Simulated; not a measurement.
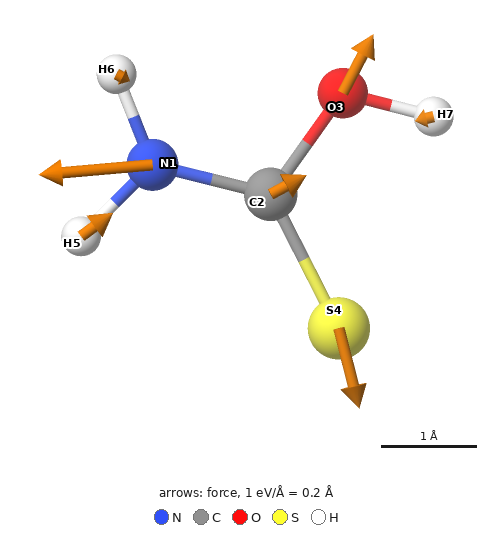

Starting geometry of CH3NOS with the computed forces as orange arrows. The picture is a ball-and-stick view, seen face on.

The run prepares an end point of a later path (hydrogen shift) calculation, from a guessed geometry.

Method: RKS B3LYP/cc-pVDZ.

The input:
```yaml
crystal:
  periodic: [false, false, false]
  atoms:
    - { symbol: "N", position_ang: [-0.4307, 0.8967, -0.1053] }
    - { symbol: C, position_ang: [-0.0668, -0.3276, 0.0513] }
    - { symbol: O, position_ang: [1.2307, -0.458, -0.0481] }
    - { symbol: S, position_ang: [-0.9133, -1.6381, 0.3363] }
    - { symbol: H, position_ang: [-1.4601, 1.165, -0.0917] }
    - { symbol: H, position_ang: [0.1956, 1.6893, -0.2909] }
    - { symbol: H, position_ang: [1.5058, -1.3952, 0.1026] }
basis:
  gaussian: { orbitals: cc-pVDZ }
hamiltonian:
  xc: b3lyp
relax:
  f_tol: 0.02
  max_steps: 50
```

Run as
```bash
dft run input.yaml --threads 1 --pin off --max-ram 2048MiB --backend cpu --events-out ev --progress --plain --runs-dir out
```

What follows when this structure is relaxed?

It isn't relaxed: the largest force vector, on N1, is 6.03 eV/Å. The final displacements follow the starting forces only in part (cosine between the two patterns 0.75). Over 5 geometry steps the energy falls by 0.510 eV. Largest force component: 4.9 eV/Å at the start, 0.0083 eV/Å at the end. The atom that moves furthest after the best rigid fit is S4 (0.11 Å). By element the largest moves are S 0.11 Å, O 0.08 Å, H 0.05 Å, N 0.04 Å, C 0.03 Å. Near-neighbour distances that change, for instance: C2–S4 1.586 → 1.669 Å, N1–C2 1.287 → 1.345 Å, N1–H5 1.064 → 1.010 Å, C2–O3 1.308 → 1.348 Å. Bond angles that change, for instance: H5–N1–H6 113.4° → 120.5°, O3–C2–S4 117.4° → 123.4°, C2–O3–H7 111.0° → 105.4°. The run took 20 s on 1 thread of Arm Neoverse V1, with other jobs on the host, peak memory 0.14 GiB.
